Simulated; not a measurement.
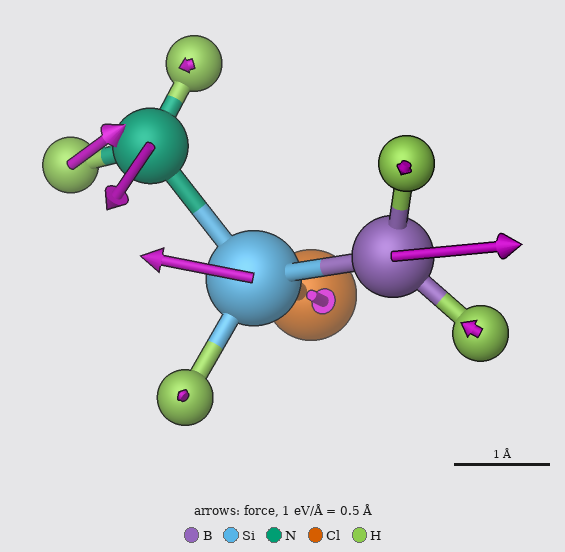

Starting geometry of BSiNH5Cl with the computed forces as purple arrows. Style: ball-and-stick. Shown at a tilt.

The run was meant to prepare an end point of a later path (torsion) calculation, from a guessed geometry; whether the relaxed structure still is that end point isn't judged here.

Theory: RKS B3LYP-D4/def2-SVP.

Input
```yaml
crystal:
  periodic: [false, false, false]
  atoms:
    - { symbol: B, position_ang: [-0.5347, 1.3569, -0.5971] }
    - { symbol: Si, position_ang: [0.3646, -0.2719, -0.3536] }
    - { symbol: "N", position_ang: [0.3891, -0.6647, 1.3771] }
    - { symbol: Cl, position_ang: [-0.5434, -1.7864, -1.3948] }
    - { symbol: H, position_ang: [-0.7259, 1.8297, -1.7149] }
    - { symbol: H, position_ang: [-1.0222, 1.9957, 0.3213] }
    - { symbol: H, position_ang: [1.7661, -0.1307, -0.8624] }
    - { symbol: H, position_ang: [0.9551, -1.565, 1.4694] }
    - { symbol: H, position_ang: [-0.5602, -0.8099, 1.7379] }
basis:
  gaussian: { orbitals: def2-SVP }
hamiltonian:
  xc: b3lyp
  dispersion: d4
relax:
  f_tol: 0.015
  max_steps: 40
```

Command:
```bash
dft run input.yaml --threads 1 --pin off --max-ram 2048MiB --backend cpu --events-out ev --progress --plain --runs-dir out
```

### What follows when this structure is relaxed?

It isn't relaxed: the largest force vector, on B1, is 3.09 eV/Å. The final displacements have little in common with the starting forces (cosine between the two patterns 0.16). Over 13 geometry steps the energy falls by 10.8 kcal/mol. The largest force component goes from 2.4 to 0.012 eV/Å. The largest move after the best rigid fit is that of H6, 0.77 Å. By element the largest moves are H 0.77 Å, Cl 0.53 Å, N 0.16 Å, Si 0.11 Å, B 0.10 Å. Among the contacts that change: B1–Si2 1.876 → 1.984 Å, Si2–Cl4 2.050 → 2.145 Å, Si2–N3 1.775 → 1.717 Å, N3–H8 1.067 → 1.016 Å. Among the angles between lasting bonds that change: B1–Si2–Cl4 111.3° → 89.7°, Si2–N3–H8 106.2° → 121.3°, B1–Si2–H7 108.8° → 122.1°. Among other motions, groups turn about B1–Si2 by about 35°.

The B3LYP-D4/def2-SVP relaxation behind this (9 atoms in its input) took 58 s on one thread of AMD EPYC 7R43 (Zen 3), with a peak memory of 0.19 GiB. The host was shared with other jobs. The program was a development build.
